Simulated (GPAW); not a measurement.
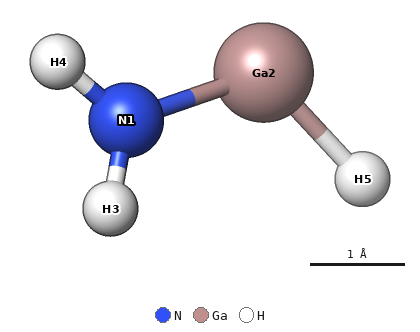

*The input geometry (ball-and-stick view, seen at a tilt; atoms are numbered from 1 in the order of the input). Sticks mark near contacts.*

Run report: GaNH3, property calculation

System: GaNH3, multiplicity 2, SMILES [NH2][GaH].
Method: PBE/real-space grid, UKS, scalar-relativistic datasets (GPAW 26.7.0).

The geometry comes from this level: PBE0-D4/def2-TZVP.

**Input file (run.py)**
```python
import numpy as np
from ase import Atoms
from ase.units import Debye
from gpaw import GPAW

# Atomic positions
atoms = Atoms(['N', 'Ga', 'H', 'H', 'H'],
    positions=[[ -0.211900,  -0.684000,   0.064700],
               [  0.815500,   0.782900,   0.417000],
               [ -0.946800,  -0.701300,  -0.625100],
               [ -0.115200,  -1.569300,   0.532000],
               [  0.508200,   2.097900,  -0.430100]])
atoms.center(vacuum=4.5)
atoms.set_initial_magnetic_moments([0.5, 0.5, 0.0, 0.0, 0.0])

# GPAW settings
gpaw_calc = GPAW(mode='fd',
                 maxiter=150,
                 occupations={'name': 'fermi-dirac', 'width': 0.0, 'fixmagmom': True},
                 h=0.18,
                 xc='PBE',
                 symmetry='off',
                 txt='-')
atoms.calc = gpaw_calc

energy = atoms.get_potential_energy()
print(f'Energy = {energy:.5f} eV')
forces = atoms.get_forces()
print('Forces (eV/Ang)')
for symbol, f in zip(atoms.symbols, forces):
    print(f'{symbol:2} {f[0]:9.4f} {f[1]:9.4f} {f[2]:9.4f}')
dipole = atoms.get_dipole_moment() / Debye
print(f'Dipole: {np.linalg.norm(dipole):.3f} D')
print('Moments:', atoms.get_magnetic_moments().round(3))
```

Hardware: 1 thread of Intel Xeon @ 2.70GHz, 189 GiB of memory available, shared host.

Launch command:
```bash
OMP_NUM_THREADS=1 python run.py
```

**Log**
```
__  _  _
 | _ |_)|_||  |
 |__||  | ||/\| - 26.7.0

units:  Angstrom and eV
cores:  1
OpenMP: False

Versions:
  Python: 3.12.14
  ASE:    3.29.0
  Numpy:  2.5.5
  Scipy:  1.18.1
  Libxc:  7.0.0

Input parameters:
  mode=FD(),
  h=0.18,
  maxiter=150,
  occupations=Occupations(name='fermi-dirac', width=0.0, fixmagmom=True),
  symmetry=Symmetry(point_group=False, time_reversal=False),
  xc=XC(name='PBE')

Diagonalizing LCAO Hamiltonian
Converting LCAO to fd mode
         .-------------------------.
        /|                         |
       / |                         |
      /  |                         |
     /   |                         |
    /    |                         |
   /     |                         |
  /      |                         |
 *       |                         |
 |       |          Ga             |
 |       |       H                 |
 |       |     H                   |
 |       .-------------------------.
 |      /                         /
 |     /                         /
 |    /                         /
 |   /                         /
 |  /                         /
 | /                         /
 |/                         /
 *-------------------------*

Atoms  # Å, Bohr magnetons
|   | symbol |        x |        y |        z |    initial magnetic moments |
|---|--------|----------|----------|----------|-----------------------------|
| 0 |      N | 5.234900 | 5.385300 | 5.189800 | ( 0.0000,  0.0000,  0.5000) |
| 1 |     Ga | 6.262300 | 6.852200 | 5.542100 | ( 0.0000,  0.0000,  0.5000) |
| 2 |      H | 4.500000 | 5.368000 | 4.500000 | ( 0.0000,  0.0000,  0.0000) |
| 3 |      H | 5.331600 | 4.500000 | 5.657100 | ( 0.0000,  0.0000,  0.0000) |
| 4 |      H | 5.955000 | 8.167200 | 4.695000 | ( 0.0000,  0.0000,  0.0000) |

Unit cell  # Å
| periodic |         x |         y |         z |   lengths |    angles |
|----------|-----------|-----------|-----------|-----------|-----------|
|       no | 10.762300 |  0.000000 |  0.000000 | 10.762300 | 90.000000 |
|       no |  0.000000 | 12.667200 |  0.000000 | 12.667200 | 90.000000 |
|       no |  0.000000 |  0.000000 | 10.157100 | 10.157100 | 90.000000 |

Number of symmetries: 1
Symmetry operations  # r_c * U_cc + t_c -> r_c
|   | kind |            matrix            |
|---|------|------------------------------|
| 0 |  E   |  1, 0, 0,  0, 1, 0,  0, 0, 1 |

BZ-sampling:
  Number of BZ points: 1
  Number of IBZ points: 1

  Monkhorst-Pack size: [1, 1, 1]
  Monkhorst-Pack shift: [0, 0, 0]

K-points  # in reciprocal-cell coordinates
|   |                                coordinates |     weight |
|---|--------------------------------------------|------------|
| 0 | (  0.00000000,   0.00000000,   0.00000000) | 1.00000000 |

Uniform wave function grid shape: (np.int64(59), np.int64(71), np.int64(55))
Spin-components: 2 (collinear spins)
Bands:           11
Projectors:      19
Spin-degeneracy: 1
Datatype:        float64

  Storage: CPU
  Wave functions: 40_549_520 bytes (40_549_520 per core)

Parallelization:
  kpt:    1
  domain: 1
  band:   1

Density:
  Valence electrons: 11.0
  Components: 2
  Grid points: [60 72 56]
  Charge: 0.0  # |e|

Potential:
  Grid points: [60 72 56]

species:
  N:
    name:    Nitrogen
    Z:       7.0
    valence: 5
    core:    2
    charge:  0.0  # [|e|]
    file:    N.PBE.gz
    compensation charges:
      type: gauss
      rc: 0.18  # [Å]
      lmax: 2
    cutoffs:
      filter: 1.11  # [Å]
      core: 0.96  # [Å]
    projectors
    | kind |    occ | energy [eV] | rcut [Å] |
    |------|--------|-------------|----------|
    |   2s |  2.000 |     -18.583 |    0.603 |
    |   2p |  3.000 |      -7.089 |    0.529 |
    |    s |        |       8.629 |    0.603 |
    |    p |        |      20.123 |    0.529 |
    |    d |        |       0.000 |    0.577 |

    Using partial waves for N as LCAO basis

  Ga:
    name:    Gallium
    Z:       31.0
    valence: 3
    core:    28
    charge:  0.0  # [|e|]
    file:    Ga.PBE.gz
    compensation charges:
      type: gauss
      rc: 0.37  # [Å]
      lmax: 2
    cutoffs:
      filter: 2.06  # [Å]
      core: 4.17  # [Å]
    projectors
    | kind |    occ | energy [eV] | rcut [Å] |
    |------|--------|-------------|----------|
    |   4s |  2.000 |      -8.945 |    1.164 |
    |   4p |  1.000 |      -2.580 |    1.164 |
    |    s |        |      18.266 |    1.164 |
    |    p |        |      24.631 |    1.164 |
    |    d |        |       0.000 |    1.164 |

    Using partial waves for Ga as LCAO basis

  H:
    name:    Hydrogen
    Z:       1.0
    valence: 1
    core:    0
    charge:  0.0  # [|e|]
    file:    H.PBE.gz
    compensation charges:
      type: gauss
      rc: 0.15  # [Å]
      lmax: 2
    cutoffs:
      filter: 0.85  # [Å]
      core: 0.53  # [Å]
    projectors
    | kind |    occ | energy [eV] | rcut [Å] |
    |------|--------|-------------|----------|
    |   1s |  1.000 |      -6.494 |    0.476 |
    |    s |        |      20.717 |    0.476 |
    |    p |        |       0.000 |    0.476 |

    Using partial waves for H as LCAO basis

Reference energy: -54403.863520  # eV

eigensolver:
  PPCG
  Converge bands: occupied
  niter=2

density mixing:
  MSR1-Mixer
  Pratt-step length: 0.05
  Maximum mixing coefficient: 0.75
  Old densities: 10
  SVD Regularization: 0.005
  Good broyden scale: 1.0
  Trust region scale: 1.0
  Backstep threshold: 4.0
  History deletion threshold: 6.0
  Fourier metric: weight=20.0, sigma=0.015

occupation numbers:
  Fixed magnetic moment: 1.000
  # Zero width

FastPoissonSolver using
    Stencil: 6*3+1=19 point O(h^6) finite-difference Laplacian
    FFT axes: []
    FST axes: [np.int64(2), np.int64(0), np.int64(1)]

xc functional:
  name: PBE with 2 nearest neighbor stencil
interpolation: tri-quintic # 5. degree polynomial

Initialization done in: 6.339 s

convergence criteria:
- Maximum [total energy] change in last 3 cyles: 0.0005 eV / valence electron
- Maximum integral of absolute [dens]ity change: 0.0001 electrons / valence electron
- Maximum integral of absolute [eigenst]ate change: 4e-08 eV^2 / valence electron
maximum number of iterations: 150

SCF iterations
|iter     |     time |      energy | eigst |  dens |  magmom |
|---------|----------|-------------|-------|-------|---------|
|iter:   1| 00:00:09 |  -23.033357 | +1.11 |       |  +0.9789|
|iter:   2| 00:00:14 |  -22.270724 | -0.02 | -0.39 |  +0.9800|
|iter:   3| 00:00:19 |  -20.068872 | +0.46 | -0.43 |  +0.9917|
|iter:   4| 00:00:24 |  -20.022903 | +0.21 | -0.92 |  +0.9952|
|iter:   5| 00:00:28 |  -20.024182 | -0.90 | -1.16 |  +0.9990|
|iter:   6| 00:00:33 |  -20.026226c| -1.82 | -1.79 |  +0.9997|
|iter:   7| 00:00:38 |  -20.026824c| -2.52 | -2.13 |  +1.0000|
|iter:   8| 00:00:42 |  -20.026904c| -3.15 | -2.71 |  +1.0000|
|iter:   9| 00:00:47 |  -20.026931c| -3.56 | -3.07 |  +1.0000|
|iter:  10| 00:00:54 |  -20.026934c| -4.29 | -3.51 |  +1.0000|
|iter:  11| 00:01:00 |  -20.026935c| -5.00 | -4.09c|  +1.0000|
|iter:  12| 00:01:06 |  -20.026935c| -5.33 | -4.30c|  +1.0000|
|iter:  13| 00:01:11 |  -20.026935c| -6.29 | -4.55c|  +1.0000|
|iter:  14| 00:01:15 |  -20.026935c| -6.66 | -5.02c|  +1.0000|
|iter:  15| 00:01:21 |  -20.026935c| -7.81c| -5.41c|  +1.0000|

Converged in 15 steps
SCF loop duration: 74.712 s (4.981 s/step)
Energy contributions relative to reference atoms: (reference = -54403.863520)

Energy contributions:
  Kinetic:          32.409726
  Coulomb:         -32.513107
  Zero:              0.430901
  External:          0.000000
  Xc:              -20.354456
  Entropy:           0.000000
  Spinorbit:         0.000000
  ----------------------------
  Free energy:     -20.026935
  Extrapolated:    -20.026935

dipole moment: (-0.090390, -0.166343, -0.015651)  # |e|*Ang

Total magnetic moment: (0.000000, 0.000000, 1.000000)

Local magnetic moments
|        x |        y |         z |
|----------|----------|-----------|
| 0.000000 | 0.000000 |  0.020098 |  # N    0
| 0.000000 | 0.000000 |  0.261353 |  # Ga   1
| 0.000000 | 0.000000 |  0.008449 |  # H    2
| 0.000000 | 0.000000 | -0.000647 |  # H    3
| 0.000000 | 0.000000 |  0.058270 |  # H    4

Fermi levels: -2.542, -3.990
Eigenvalues  # (at kpt = [0.000, 0.000, 0.000])
| band index |      eig [eV] | occ [0-1] |      eig [eV] | occ [0-1] |
|------------|---------------|-----------|---------------|-----------|
|          0 |       -20.504 |     1.000 |       -20.448 |     1.000 |
|          1 |       -11.817 |     1.000 |       -11.762 |     1.000 |
|          2 |       -11.341 |     1.000 |       -11.014 |     1.000 |
|          3 |        -8.306 |     1.000 |        -7.887 |     1.000 |
|          4 |        -6.149 |     1.000 |        -6.112 |     1.000 |
|          5 |        -4.638 |     1.000 |        -3.342 |     0.000 |
|          6 |        -1.742 |     0.000 |        -1.296 |     0.000 |
|          7 |        -0.611 |     0.000 |        -0.464 |     0.000 |
|          8 |         0.357 |     0.000 |         0.677 |     0.000 |
|          9 |         0.712 |     0.000 |         0.924 |     0.000 |
|         10 |         1.019 |     0.000 |         1.389 |     0.000 |

Gap: 1.601 eV
Transition (v -> c):
  (s=1, k=0, n=5, [0.00, 0.00, 0.00]) -> (s=0, k=0, n=6, [0.00, 0.00, 0.00])
No difference between direct/indirect transitions
vacuum-level: 0.000  # V
Energy = -20.02694 eV

Forces  # eV/Ang
|        x |        y |        z |
|----------|----------|----------|
| -0.46903 | -0.58347 | -0.13989 |  # N    0
|  0.75648 |  0.57348 |  0.46886 |  # Ga   1
| -0.27613 | -0.00142 | -0.26223 |  # H    2
|  0.04740 | -0.31931 |  0.17831 |  # H    3
| -0.09212 |  0.36393 | -0.24427 |  # H    4

Force computation time: 0.168  # s
Forces (eV/Ang)
N    -0.4690   -0.5835   -0.1399
Ga    0.7565    0.5735    0.4689
H    -0.2761   -0.0014   -0.2622
H     0.0474   -0.3193    0.1783
H    -0.0921    0.3639   -0.2443
Dipole: 0.912 D
Moments: [ 0.02   0.261  0.008 -0.001  0.058]
```

**Results in brief**

- outcome: converged
- energy relative to the program's reference atoms: −20.0269 eV
- largest force: 1.059 eV/Å
- dipole moment: 0.91 D
- wall time: 82 s
- peak memory: 0.8 GiB
